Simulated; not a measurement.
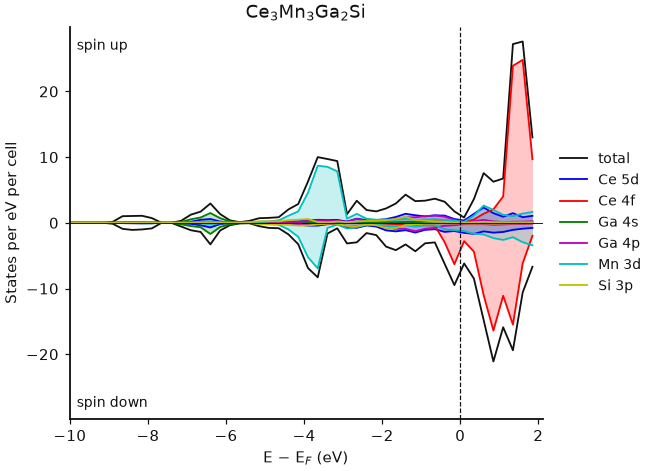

Write a caption that states what the plot shows.

Density of states of Ce3Mn3Ga2Si, space group P-62m (No. 189), 9 atoms in the cell. DFT with r2SCAN, PAW plane waves, spin-polarised, 4×4×6 k mesh, 500 eV cutoff, Fermi-Dirac smearing of 0.026 eV. Energies are counted from the Fermi level. The partial curves are projected on Löwdin-orthogonalised atomic shells. Spin-down states are drawn negative.

It is a metal. The density of states at the Fermi level is about 9.1 per eV and cell (mean within 0.25 eV), or 1 per atom. By projected weight, the states within 0.3 eV of the Fermi level are Ce 4f (55 %), Ce 5d (20 %) and Mn 3d (15 %). At the Fermi level spin up gives about 1.3 and spin down about 7.8 states per eV, a polarisation (up − down)/(up + down) of about −0.7. The two spin channels differ: the cell has a net moment of 0.9 μB, with spin up in the majority. Local moments are larger (16.6 μB in all) and partly cancel.

The run may have settled in a state above the lowest, so this need not be the ground state. The structure was built from a prototype or by substitution, so it need not be a known phase.

The run behind this (9 atoms in its input) took 9.8 min of wall time on 2 threads (processor not recorded). The program was a development build.
